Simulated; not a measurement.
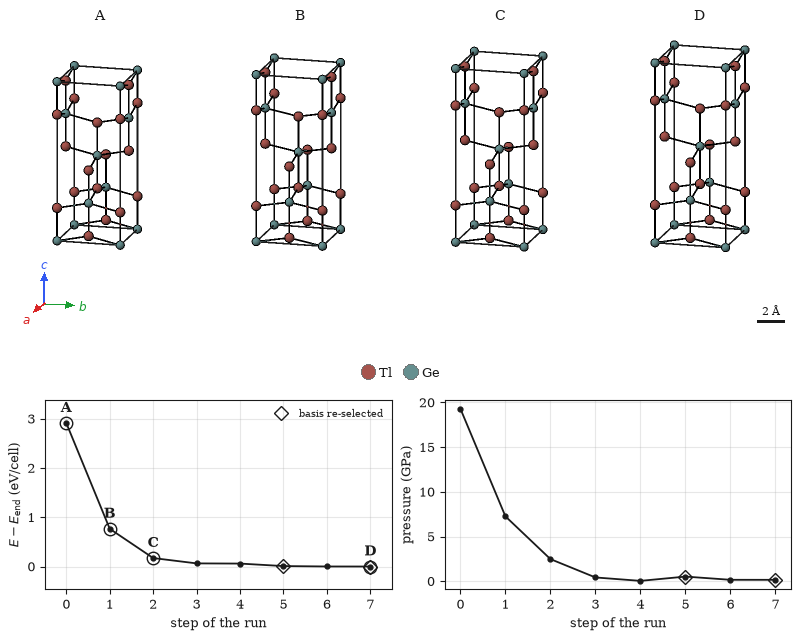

Frames of a relaxation of solid Tl2Ge (built on the anatase_141 type) (coarse preliminary run), marked on the history of the run. Style: ball-and-stick. Shown: the conventional cell (2 times the calculation's cell), slightly off an axis. Lengths and directions refer to the drawn axes.

Case: anatase type (I4_1/amd, No. 141).

Computed with an electronic-structure code, DFT PBE, scalar-relativistic, plane waves, PAW.

Input file:
```yaml
crystal:
  lattice:
    - [-2.5081442653, 2.5081442653, 6.3044873289]
    - [2.5081442653, -2.5081442653, 6.3044873289]
    - [2.5081442653, 2.5081442653, -6.3044873289]
  atoms:
    - { symbol: Tl, position: [0.2066, 0.2066, 0.0] }
    - { symbol: Tl, position: [0.9566, 0.4566, 0.5] }
    - { symbol: Tl, position: [0.5434, 0.0434, 0.5] }
    - { symbol: Tl, position: [0.7934, 0.7934, 0.0] }
    - { symbol: Ge, position: [0.0, 0.0, 0.0] }
    - { symbol: Ge, position: [0.75, 0.25, 0.5] }
basis:
  ecutwfc: 420
kpoints:
  mp_grid: { grid: [6, 6, 6] }
hamiltonian:
  xc: pbe
scf:
  occupations: { method: gaussian, width: 0.1 }
  lower_state_search: "off"
output:
  forces: true
  stress: true
  eigenvalues: true
relax:
  adjacent_minimum: "off"
  f_tol: 0.04
  max_steps: 70
  cell: { stress_tol: 0.4 }
```

Launched with:
```bash
dft run input.yaml --threads 1 --pin off --max-ram 2560MiB --backend cpu --events-out ev --progress --plain --runs-dir out
```

Describe the path.

After 5 accepted moves (7 points after the start) the energy has fallen by 2.912 eV per cell of the calculation. The largest force component goes from 1.4 to 0.0071 eV/Å. The pressure goes from 19.30 to 0.16 GPa. At 2 points the geometry stayed and the basis and grid were re-selected for the new cell (energy shift of 50.8 meV per cell of the calculation at most each time). The largest moves relative to the cell, 0.043 Å, are those of Tl1, Tl2, Tl3 and Tl4. Tl4 goes along −c. Ge stays in place. The drawn cell changes as follows: a = b 5.016 → 5.610 Å (+11.8 %), c 12.609 → 14.250 Å (+13.0 %); the volume changes by +41.3 %. Among the contacts that change: Tl1–Ge5 2.605 → 2.987 Å, Tl1–Ge6 2.567 → 2.863 Å. The space group stays I4_1/amd (No. 141). Energy changes below include the shifts from bases selected anew. From step 0 to 1: Tl atoms move most (0.09 Å), volume +15.4 %, energy −2.147 eV per cell of the calculation. From step 1 to 2: Tl atoms move most (0.02 Å), volume +11.4 %, energy −0.594 eV per cell of the calculation. From step 2 to 7: Tl atoms move most (0.04 Å), volume +9.9 %, energy −0.172 eV per cell of the calculation.

The PBE cell relaxation behind this (6 atoms in its input) took 4 min on one thread of Arm Neoverse N1, with a peak memory of 0.59 GiB. The host was shared with other jobs. The program was a development build.
